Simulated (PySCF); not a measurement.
# Run report: BSi$_{3}$H$_{9}$O$_{3}$, excited-state calculation

The run: excited-state calculation of BSi$_{3}$H$_{9}$O$_{3}$, SMILES OB(O)[SiH2]O[SiH2][SiH3]. Method and program: TDA PBE0/def2-SVPD, vertical, gas phase, core orbitals frozen in the response (PySCF 2.14.0).

Some settings of this run were made unusual or wrong on purpose. The geometry comes from this level: GFN2-xTB.

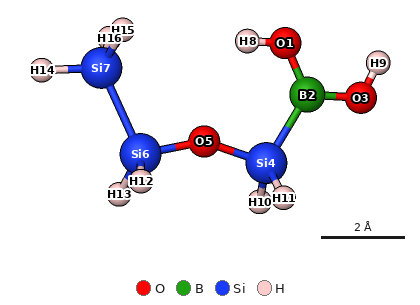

Fig. 1: The input geometry (ball-and-stick view, seen at a tilt; atoms are numbered from 1 in the order of the input). Bond lengths as drawn: B–O 1.35 to 1.36 Å, B–Si 1.97 Å, H–O 0.96 Å, H–Si 1.47 Å, O–Si 1.63 to 1.64 Å and Si–Si 2.30 Å.

## Input
```
{"job": {"kind": "uv", "xc": "PBE0", "basis": "def2-SVPD", "nstates": 6, "ntriplets": 0, "tda": true, "scf": {"damp": 0.9, "max_cycle": 56}}, "charge": 0, "multiplicity": 1}
O     -1.853213     1.340352     1.023795
B     -2.396472     0.213296     0.482204
O     -3.728045     0.049079     0.639810
Si    -1.378430    -1.160609    -0.491990
O      0.164848    -0.599301    -0.445479
Si     1.743200    -0.763383    -0.802187
Si     2.689218     1.025042     0.295048
H     -0.910002     1.451505     0.912068
H     -4.159665     0.757385     1.125024
H     -1.324196    -2.517140     0.078756
H     -1.683491    -1.376517    -1.916153
H      1.858699    -0.752210    -2.266213
H      2.166354    -2.097036    -0.356767
H      4.153268     1.001436     0.210417
H      2.278369     2.337158    -0.230336
H      2.371958     1.099888     1.730590
```

The first line tells a small driver script what to run in PySCF; the rest is the geometry in Å.

Launch command:
```bash
OMP_NUM_THREADS=1 python <driver script> task.json out
```

## The program's output
```
damping 0.90 in the first 6 cycles
final grid: 128960 points
cycle   1  E = -1123.2795239890  dE =  6.618e-01  |g| = 1.048e+00  |ddm| = 5.966e+00
cycle   2  E = -1123.3659611417  dE = -8.644e-02  |g| = 7.952e-01  |ddm| = 3.112e-01
cycle   3  E = -1123.4162895222  dE = -5.033e-02  |g| = 6.022e-01  |ddm| = 2.499e-01
cycle   4  E = -1123.4453372284  dE = -2.905e-02  |g| = 4.563e-01  |ddm| = 1.987e-01
cycle   5  E = -1123.4620577094  dE = -1.672e-02  |g| = 3.468e-01  |ddm| = 1.577e-01
cycle   6  E = -1123.4379880410  dE =  2.407e-02  |g| = 5.115e-01  |ddm| = 1.307e+00
cycle   7  E = -1123.3767185285  dE =  6.127e-02  |g| = 7.759e-01  |ddm| = 1.517e+00
cycle   8  E = -1123.4862312845  dE = -1.095e-01  |g| = 3.180e-02  |ddm| = 9.084e-01
cycle   9  E = -1123.4864042835  dE = -1.730e-04  |g| = 1.551e-02  |ddm| = 6.448e-02
cycle  10  E = -1123.4864482434  dE = -4.396e-05  |g| = 3.071e-03  |ddm| = 2.725e-02
cycle  11  E = -1123.4864504577  dE = -2.214e-06  |g| = 4.269e-04  |ddm| = 5.709e-03
cycle  12  E = -1123.4864504980  dE = -4.031e-08  |g| = 2.006e-04  |ddm| = 1.117e-03
cycle  13  E = -1123.4864505052  dE = -7.195e-09  |g| = 6.348e-05  |ddm| = 2.559e-04
cycle  14  E = -1123.4864505060  dE = -8.174e-10  |g| = 1.053e-05  |ddm| = 1.080e-04
converged SCF energy = -1123.4864505060

Static polarisability (au): isotropic 107.072, principal 87.921 111.944 121.351

Singlet excitations
state   eV       nm        f      main configurations
  1   6.1142    202.8   0.01972   H->L 0.97
  2   6.4934    190.9   0.00623   H-1->L 0.94
  3   6.5893    188.2   0.02105   H->L+1 0.90
  4   6.8857    180.1   0.00278   H-2->L 0.81
  5   7.0536    175.8   0.01370   H->L+3 0.46, H->L+2 0.37
  6   7.0769    175.2   0.04090   H-1->L+1 0.88
```

## Outcome

- outcome: converged
- total energy: −1123.486451 hartree
- HOMO: −8.04 eV
- LUMO: −0.69 eV
- dipole moment: 0.90 D
- mean polarisability: 107.07 a.u.
- lowest excitation: 6.11 eV
- hardware: 1 CPU thread, shared host
- wall time: 32 s
- peak memory: 0.96 GiB

Some settings of this run were drawn to be unusual or wrong. It converged; results that depend on the unusual settings are not reference values.

Hardware used: one thread of Arm Neoverse V2. The machine was shared with other jobs.
